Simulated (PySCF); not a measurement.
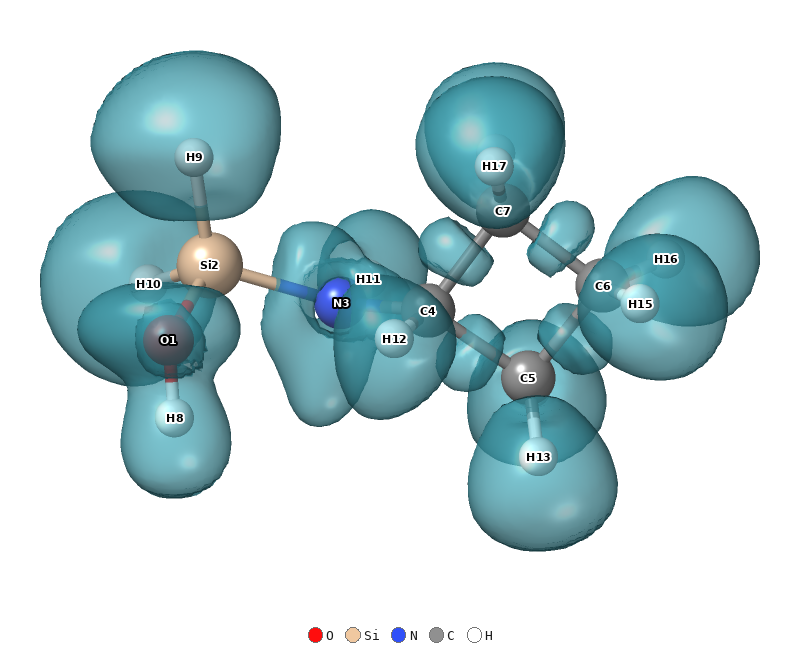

Figure. C4H11NOSi (SMILES O[SiH2]NC1CCC1). Isosurface of the ELF at 0.75 (cyan), seen at an oblique angle. Only the valence region is drawn (cores and ρ < 0.01 e/Å³ removed).

Geometry: GFN2-xTB.

Method: PBE0/pcSseg-1, SCF density, gas phase, non-relativistic (PySCF 2.14.0).

Input file:

```
{"job": {"kind": "nmr", "xc": "PBE0", "basis": "pcSseg-1"}, "charge": 0, "multiplicity": 1}
O      3.096679    -0.149776    -1.079582
Si     2.421961     0.217125     0.351856
N      0.805996    -0.384026     0.386794
C     -0.162033    -0.112053    -0.633965
C     -1.387601    -1.047156    -0.693657
C     -2.299401     0.183026    -0.815774
C     -1.117375     1.088334    -0.439776
H      3.068053    -1.042578    -1.413232
H      2.610455     1.664874     0.349380
H      3.058064    -0.467165     1.476957
H      0.365737    -0.466491     1.291299
H      0.364048    -0.059767    -1.588171
H     -1.414713    -1.755113    -1.519196
H     -1.529602    -1.587981     0.240596
H     -2.647234     0.348675    -1.832984
H     -3.154041     0.210076    -0.143006
H     -0.941064     1.951315    -1.077198
H     -1.146688     1.414997     0.598482
```

Launched as:

```sh
OMP_NUM_THREADS=1 python probes_run.py task.json out
```

Question: Describe the localisation domains.

Answer: At this value the surface marks out four regions between bonded C–C atoms (shared pairs), nine regions around hydrogen nuclei, one joined region spread over several atoms (H, N), in which their bonds and any lone pairs are merged and one joined region spread over several atoms (H, O), in which their bonds and any lone pairs are merged.

Values along some short contacts:
C–N (1.43 Å): the ELF peaks at about 0.90 between the atoms; a shared electron pair. C–C (1.54 Å): the ELF peaks at about 0.95 between the atoms; localised, covalent bonding.

The PBE0/pcSseg-1 NMR shielding run behind this (18 atoms in its input) took 25 s of wall time on one thread of Arm Neoverse V2, with a peak memory of 0.82 GiB. The host was shared with other jobs.
